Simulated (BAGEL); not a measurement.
# C3H5O− (SMILES [CH-]1CCO1): RI-MP2/def2-SVP (density fitting with qzvpp-jkfit)

What is the energy change on altering one bond length of C3H5O− at RI-MP2/def2-SVP (density fitting with qzvpp-jkfit)? 

Program for the calculation: BAGEL 1.2.2.

2 further runs of the same task are left out: 1 that didn't finish, 1 set aside as unsound or not needed. Runs told in other sessions of the task aren't counted.

## Step 1: The system as given

C3H5O− has 9 atoms, charge -1, and is taken as a singlet. SMILES: `[CH-]1CCO1`. The coordinates come from a GFN2-xTB relaxation.

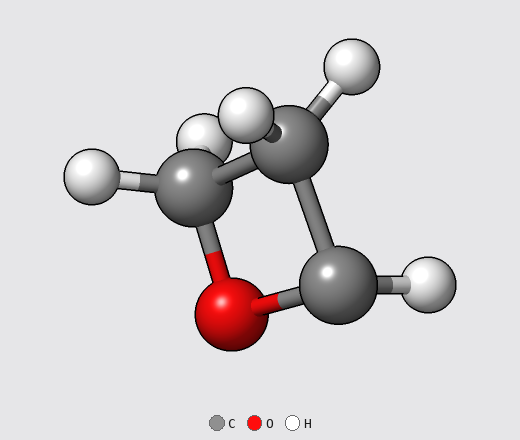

Viewed from a chosen angle; carbon grey, oxygen red, hydrogen white.

## Step 2: The energy at RI-MP2/def2-SVP (density fitting with qzvpp-jkfit)

input.json

```json
{ "bagel" : [

{
  "title" : "molecule",
  "basis" : "svp",
  "df_basis" : "qzvpp-jkfit",
  "angstrom" : true,
  "geometry" : [
    { "atom" : "C", "xyz" : [   -0.583420,    0.266500,   -1.215100 ] },
    { "atom" : "C", "xyz" : [    0.645350,    0.363980,   -0.242560 ] },
    { "atom" : "C", "xyz" : [   -0.114680,   -0.603800,    0.640540 ] },
    { "atom" : "O", "xyz" : [   -1.207820,   -0.750370,   -0.206070 ] },
    { "atom" : "H", "xyz" : [   -1.198220,    1.209020,   -1.039530 ] },
    { "atom" : "H", "xyz" : [    0.890470,    1.325220,    0.240560 ] },
    { "atom" : "H", "xyz" : [    1.576810,   -0.048910,   -0.657320 ] },
    { "atom" : "H", "xyz" : [    0.396800,   -1.572330,    0.844340 ] },
    { "atom" : "H", "xyz" : [   -0.405310,   -0.189310,    1.635140 ] }
  ]
},
{
  "title" : "hf",
  "charge" : -1
},
{
  "title" : "mp2",
  "charge" : -1,
  "ncore" : 4
}

]}
```

Launch:

```console
$ BAGEL_NUM_THREADS=1 BAGEL input.json > input.out
```

The program printed:

```text
* using 1 threads per process

  ===============================================================
  ===============================================================

  *** Geometry ***

  { "atom" : "C", "xyz" : [     -1.102504,      0.503612,     -2.296206 ] },
  { "atom" : "C", "xyz" : [      1.219535,      0.687823,     -0.458372 ] },
  { "atom" : "C", "xyz" : [     -0.216714,     -1.141017,      1.210445 ] },
  { "atom" : "O", "xyz" : [     -2.282449,     -1.417994,     -0.389416 ] },
  { "atom" : "H", "xyz" : [     -2.264308,      2.284717,     -1.964427 ] },
  { "atom" : "H", "xyz" : [      1.682744,      2.504303,      0.454593 ] },
  { "atom" : "H", "xyz" : [      2.979739,     -0.092427,     -1.242155 ] },
  { "atom" : "H", "xyz" : [      0.749843,     -2.971273,      1.595571 ] },
  { "atom" : "H", "xyz" : [     -0.765925,     -0.357744,      3.089967 ] },

  Number of auxiliary basis functions:      392

  Since a DF basis is specified, we compute 2- and 3-index integrals:
    o Being stored without compression. Storage requirement is 0.021 GB

  Number of basis functions:       81
  Number of electrons      :       31

    * METHOD: MOLECULE                             0.13

  *** RHF ***

  === Nuclear Repulsion ===
   118.6024112419

      * DIIS with orbital gradients will be used.

  === RHF iteration (svp) ===
      0       -190.85973294          0.01854306           0.04
      1       -191.00590653          0.01105384           0.04
      2       -191.06091919          0.00180365           0.04
      3       -191.06333730          0.00077197           0.04
      4       -191.06368865          0.00018351           0.04
      5       -191.06375639          0.00006795           0.04
      6       -191.06376997          0.00001850           0.04
      7       -191.06377079          0.00000694           0.04
      8       -191.06377087          0.00000272           0.04
      9       -191.06377089          0.00000091           0.04
     10       -191.06377089          0.00000040           0.04
     11       -191.06377089          0.00000016           0.04
     12       -191.06377089          0.00000005           0.04
     13       -191.06377089          0.00000002           0.04
     14       -191.06377089          0.00000001           0.04
     15       -191.06377089          0.00000000           0.04
    * SCF iteration converged.

    * Permanent dipole moment:
           (   -0.921230,    -0.077900,    -1.611589) a.u.

    * METHOD: HF                                   0.70

  *** RHF ***

  === Nuclear Repulsion ===
   118.6024112419

      * DIIS with orbital gradients will be used.

  === RHF iteration (svp) ===
      0       -191.06377089          0.00000000           0.04
    * SCF iteration converged.

    * Permanent dipole moment:
           (   -0.921230,    -0.077900,    -1.611589) a.u.

  === DF-MP2 calculation ===

    * freezing 4 orbitals
    * 3-index integral transformation done
    * assembly done

      MP2 correlation energy:   -0.6014038642      0.04

      MP2 total energy:       -191.6651747520

    * METHOD: MP2                                  0.12

  ===============================================================
```

Run time: 1.1 s. Hardware: 1 thread of Arm Neoverse V2, shared host; peak memory 0.093 GiB.

## Step 3: The distorted shape

job.json

```json
{ "bagel": [

{
  "title": "molecule",
  "basis": "svp",
  "df_basis": "qzvpp-jkfit",
  "angstrom": "true",
  "geometry": [
    { "atom": "C", "xyz": [   -0.091560,   -0.487546,   -1.355562 ] },
    { "atom": "C", "xyz": [    1.137210,   -0.390066,   -0.383022 ] },
    { "atom": "C", "xyz": [    0.377180,   -1.357846,    0.500078 ] },
    { "atom": "O", "xyz": [   -0.715960,   -1.504416,   -0.346532 ] },
    { "atom": "H", "xyz": [   -1.198220,    1.209020,   -1.039530 ] },
    { "atom": "H", "xyz": [    1.382330,    0.571174,    0.100098 ] },
    { "atom": "H", "xyz": [    2.068670,   -0.802956,   -0.797782 ] },
    { "atom": "H", "xyz": [    0.888660,   -2.326376,    0.703878 ] },
    { "atom": "H", "xyz": [    0.086550,   -0.943356,    1.494678 ] }
  ]
},
{
  "title": "hf",
  "charge": -1
},
{
  "title": "mp2",
  "charge": -1,
  "ncore": 4
}

]}
```

Launch:

```console
$ BAGEL_NUM_THREADS=1 BAGEL job.json > job.out
```

The program printed:

```text
* using 1 threads per process

  ===============================================================
  ===============================================================

  *** Geometry ***

  { "atom" : "C", "xyz" : [     -0.173023,     -0.921328,     -2.561641 ] },
  { "atom" : "C", "xyz" : [      2.149015,     -0.737118,     -0.723807 ] },
  { "atom" : "C", "xyz" : [      0.712767,     -2.565957,      0.945010 ] },
  { "atom" : "O", "xyz" : [     -1.352968,     -2.842934,     -0.654851 ] },
  { "atom" : "H", "xyz" : [     -2.264308,      2.284717,     -1.964427 ] },
  { "atom" : "H", "xyz" : [      2.612225,      1.079362,      0.189158 ] },
  { "atom" : "H", "xyz" : [      3.909220,     -1.517367,     -1.507589 ] },
  { "atom" : "H", "xyz" : [      1.679324,     -4.396214,      1.330137 ] },
  { "atom" : "H", "xyz" : [      0.163556,     -1.782684,      2.824532 ] },

  Number of auxiliary basis functions:      392

  Since a DF basis is specified, we compute 2- and 3-index integrals:
    o Being stored without compression. Storage requirement is 0.021 GB

  Number of basis functions:       81
  Number of electrons      :       31

    * METHOD: MOLECULE                             0.14

  *** RHF ***

  === Nuclear Repulsion ===
   116.1504651290

      * DIIS with orbital gradients will be used.

  === RHF iteration (svp) ===
      0       -190.77949842          0.01735123           0.04
      1       -190.90675651          0.01154553           0.04
      2       -190.96815431          0.00209319           0.04
      3       -190.97206808          0.00096012           0.04
      4       -190.97280598          0.00029482           0.04
      5       -190.97299927          0.00011719           0.04
      6       -190.97303721          0.00004725           0.04
      7       -190.97304312          0.00002390           0.04
      8       -190.97304493          0.00001121           0.03
      9       -190.97304536          0.00000431           0.03
     10       -190.97304541          0.00000191           0.03
     11       -190.97304541          0.00000084           0.03
     12       -190.97304542          0.00000041           0.03
     13       -190.97304542          0.00000018           0.03
     14       -190.97304542          0.00000008           0.03
     15       -190.97304542          0.00000005           0.03
     16       -190.97304542          0.00000002           0.03
     17       -190.97304542          0.00000001           0.03
     18       -190.97304542          0.00000001           0.03
    * SCF iteration converged.

    * Permanent dipole moment:
           (   -2.274059,     1.668624,    -1.755550) a.u.

    * METHOD: HF                                   0.74

  *** RHF ***

  === Nuclear Repulsion ===
   116.1504651290

      * DIIS with orbital gradients will be used.

  === RHF iteration (svp) ===
      0       -190.97304542          0.00000000           0.03
    * SCF iteration converged.

    * Permanent dipole moment:
           (   -2.274059,     1.668624,    -1.755550) a.u.

  === DF-MP2 calculation ===

    * freezing 4 orbitals
    * 3-index integral transformation done
    * assembly done

      MP2 correlation energy:   -0.6031329030      0.03

      MP2 total energy:       -191.5761783190

    * METHOD: MP2                                  0.10

  ===============================================================
```

Wall time 1.1 s (1 thread of Arm Neoverse V2, shared host); peak memory 0.093 GiB.

## Step 4: Results

At RI-MP2/def2-SVP (density fitting with qzvpp-jkfit), 4 core orbitals frozen:

```
                                                         quantity          value
                                        first shape: total energy  -191.66517 Eh
         first shape: correlation energy (4 core orbitals frozen)     -601.4 mEh
                                    distorted shape: total energy  -191.57618 Eh
     distorted shape: correlation energy (4 core orbitals frozen)     -603.1 mEh
energy change with the C1–H5 bond stretched from 1.139 to 2.050 Å       2.422 eV
```

In words: With the C1–H5 bond stretched from 1.139 to 2.050 Å the energy rises by 2.42 eV (234 kJ/mol). The first shape isn't relaxed at this level, so the change isn't measured from a minimum.
